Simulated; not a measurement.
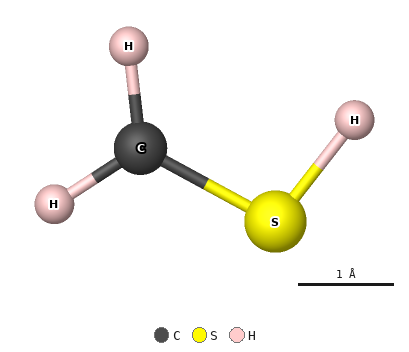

*The structure as given in the input (ball-and-stick view, seen on its broad side).*

## CH$_{3}$S (charge +1): geometry relaxation

CH$_{3}$S, charge +1, SMILES C=[SH+], computed with RKS PBE-D4/def2-SVP.

The geometry comes from this level: GFN2-xTB.

### Input file
```yaml
crystal:
  periodic: [false, false, false]
  atoms:
    - { symbol: C, position_ang: [-1.06336, 0.30909, -0.13765] }
    - { symbol: S, position_ang: [0.46472, -0.17497, 0.07147] }
    - { symbol: H, position_ang: [-1.85885, -0.41029, 0.02933] }
    - { symbol: H, position_ang: [-1.36233, 1.30667, -0.43467] }
    - { symbol: H, position_ang: [1.10851, 0.98686, -0.22817] }
total_charge: 1
basis:
  gaussian: { orbitals: def2-SVP }
hamiltonian:
  xc: pbe
  dispersion: d4
relax:
  f_tol: 0.03
  max_steps: 200
```

Run as:
```bash
dft run input.yaml --threads 2 --pin off --max-ram 5120MiB --backend cpu --events-out ev --progress --plain --runs-dir out
```

### Output
```
The last accepted step is kept in [file] (removed where the run ends without a failure and the disk answers)
Engine: dft, x86_64-unknown-linux-gnu
Functional definition: PBE
  parameter kappa = 0.804
  parameter beta = 0.06672455060314922
  exchange = pbe_x(kappa = kappa, mu = beta*pi^2/3)
  correlation = pbe_c(beta = beta)
537 factors; their error is unknown
mean field evaluation 1: about -11888.8246 eV, gradient 7.0e1 eV
mean field evaluation 2: about -11863.6329 eV, gradient 1.0e2 eV
mean field evaluation 4: about -11901.4764 eV, gradient 8.0e0 eV
mean field evaluation 8: about -11901.6660 eV, gradient 1.0e-1 eV
mean field -11901.66599280 eV, -437.3781579965 hartree, gradient 1.0e-5 eV, S^2 0.000000; 0 other end points of the search recorded, 0 dependent functions left out
the calculation of the forces begins
reference -11901.66601238 eV, -437.3781587162 hartree; 12, 12 occupied and 35, 35 virtual orbitals, 537 factors
relax step   1: F+E_penalty+E_count = -11901.70991858 eV  Δ(F+E_penalty+E_count) = +0.000e0 eV  max|allowed force component| = 8.349e-1 eV/Å  Δτ_max = 0.0000 Å  (24 SCF iters, accepted)
these checks for a lower state are left out or cut short: starts, cluster_reference, orbital_swaps, neighbouring_geometries, increment
537 factors; their error is unknown
mean field evaluation 16: about -11901.7166 eV, gradient 1.1e0 eV
mean field -11901.69255535 eV, -437.3791341523 hartree, gradient 1.1e-5 eV, S^2 0.000000; 0 other end points of the search recorded, 0 dependent functions left out
the calculation of the forces begins
reference -11901.69257503 eV, -437.3791348755 hartree; 12, 12 occupied and 35, 35 virtual orbitals, 537 factors
relax step   2: F+E_penalty+E_count = -11901.73643238 eV  Δ(F+E_penalty+E_count) = -2.651e-2 eV  max|allowed force component| = 2.556e-1 eV/Å  Δτ_max = 0.0205 Å  (27 SCF iters, accepted)
these checks for a lower state are left out or cut short: starts, cluster_reference, orbital_swaps, neighbouring_geometries, increment
537 factors; their error is unknown
mean field -11901.69620256 eV, -437.3792681848 hartree, gradient 1.3e-5 eV, S^2 0.000000; 0 other end points of the search recorded, 0 dependent functions left out
the calculation of the forces begins
reference -11901.69622230 eV, -437.3792689101 hartree; 12, 12 occupied and 35, 35 virtual orbitals, 537 factors
relax step   3: F+E_penalty+E_count = -11901.74004892 eV  Δ(F+E_penalty+E_count) = -3.617e-3 eV  max|allowed force component| = 1.017e-1 eV/Å  Δτ_max = 0.0116 Å  (26 SCF iters, accepted)
these checks for a lower state are left out or cut short: starts, cluster_reference, orbital_swaps, neighbouring_geometries, increment
537 factors; their error is unknown
mean field evaluation 32: about -11901.6970 eV, gradient 8.6e-2 eV
mean field -11901.69702667 eV, -437.3792984701 hartree, gradient 1.3e-5 eV, S^2 0.000000; 0 other end points of the search recorded, 0 dependent functions left out
the calculation of the forces begins
reference -11901.69704640 eV, -437.3792991951 hartree; 12, 12 occupied and 35, 35 virtual orbitals, 537 factors
relax step   4: F+E_penalty+E_count = -11901.74087687 eV  Δ(F+E_penalty+E_count) = -8.279e-4 eV  max|allowed force component| = 9.150e-3 eV/Å  Δτ_max = 0.0089 Å  (27 SCF iters, accepted)
```

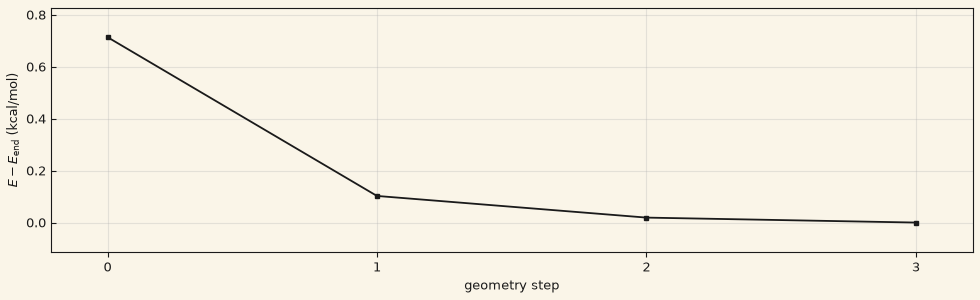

*Progress of the relaxation, step by step (the first geometry is step 0 here and step 1 in the log).*

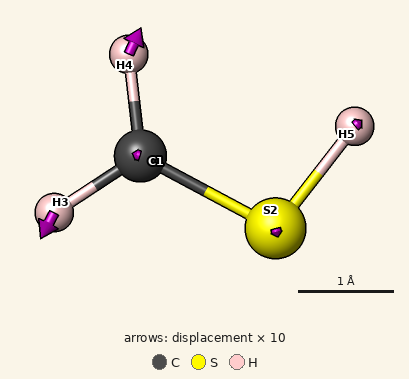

*The starting structure with the displacements as pink arrows, magnified 10 times (ball-and-stick view, seen on its broad side). The two geometries are laid on each other by the best rigid fit.*

H3 moves most after the best rigid fit: 0.032 Å. By element the largest moves are H 0.032 Å, S 0.011 Å, C 0.010 Å. Among the contacts that change: C1–H4 1.083 → 1.107 Å, C1–H3 1.085 → 1.108 Å, C1–S2 1.617 → 1.634 Å, S2–H5 1.362 → 1.379 Å. Among the angles that change: H3–C1–H4 116.8° → 119.3°. Over 3 geometry steps the energy falls by 0.71 kcal/mol. Largest force component: 0.83 eV/Å at the start, 0.0092 eV/Å at the end. (Atoms are counted from 1 in the order of the input.)

```
537 factors; their error is unknown
mean field -11901.69702667 eV, -437.3792984701 hartree, gradient 1.3e-5 eV, S^2 0.000000; 1 other end points of the search recorded, 0 dependent functions left out
the calculation of the forces begins
reference -11901.69704640 eV, -437.3792991951 hartree; 12, 12 occupied and 35, 35 virtual orbitals, 537 factors
Total energy: -11901.74089660 eV, -437.3809106602 hartree
Atom 0 at    -1.073224     0.310226    -0.138465 Å, force     0.000273    -0.003542     0.001907 eV/Å
Atom 1 at     0.469137    -0.184163     0.074045 Å, force     0.008985     0.009150    -0.001440 eV/Å
Atom 2 at    -1.868930    -0.440048     0.037455 Å, force    -0.007640    -0.001640    -0.000871 eV/Å
Atom 3 at    -1.353938     1.336401    -0.442855 Å, force    -0.001580     0.002871    -0.000686 eV/Å
Atom 4 at     1.115645     0.994944    -0.229870 Å, force    -0.000039    -0.006839     0.001090 eV/Å
Dipole moment:    -0.196741     0.306412    -0.096080 e Å
```

### Trajectory as extended XYZ (Å, eV, eV/Å), 4 frames, from step=1 to step=4
```
5
Properties=species:S:1:pos:R:3:forces:R:3 step=1 energy=-11901.70992
C    -1.0634    0.3091   -0.1376    0.0264   0.0154  -0.0022
S     0.4647   -0.1750    0.0715    0.3821  -0.5666   0.1784
H    -1.8588   -0.4103    0.0293   -0.4809  -0.6437   0.1599
H    -1.3623    1.3067   -0.4347   -0.0984   0.8349  -0.2420
H     1.1085    0.9869   -0.2282    0.1708   0.3600  -0.0941
5
Properties=species:S:1:pos:R:3:forces:R:3 step=2 energy=-11901.73643
C    -1.0658    0.3088   -0.1370   -0.2556   0.0892  -0.0455
S     0.4681   -0.1806    0.0731    0.2493  -0.2473   0.0838
H    -1.8675   -0.4284    0.0338   -0.0833  -0.1871   0.0523
H    -1.3592    1.3257   -0.4402    0.0194   0.2086  -0.0552
H     1.1131    0.9918   -0.2294    0.0701   0.1366  -0.0353
5
Properties=species:S:1:pos:R:3:forces:R:3 step=3 energy=-11901.74005
C    -1.0708    0.3070   -0.1464   -0.1017   0.0621   0.0982
S     0.4703   -0.1836    0.0749    0.0354  -0.0170  -0.0187
H    -1.8712   -0.4370    0.0407    0.0369  -0.0175  -0.0404
H    -1.3572    1.3357   -0.4401    0.0336  -0.0240  -0.0353
H     1.1176    0.9951   -0.2287   -0.0043  -0.0037  -0.0038
5
Properties=species:S:1:pos:R:3:forces:R:3 step=4 energy=-11901.74088
C    -1.0732    0.3102   -0.1385    0.0003  -0.0035   0.0019
S     0.4691   -0.1842    0.0740    0.0090   0.0092  -0.0014
H    -1.8689   -0.4400    0.0375   -0.0076  -0.0016  -0.0009
H    -1.3539    1.3364   -0.4429   -0.0016   0.0029  -0.0007
H     1.1156    0.9949   -0.2299    0.0000  -0.0068   0.0011
```

### Summary

- outcome: converged
- total energy: −11901.7409 eV
- mean-field energy: −11901.6970 eV
- SCF solution under orbital rotations: stable
- largest force (length of the vector) at the end: 0.013 eV/Å
- hardware: 2 threads of Intel Xeon (Sapphire Rapids), 64 GiB of memory available, shared host
- wall time: 1.5 s (CPU time 2.6 s)
- peak memory: 0.12 GiB
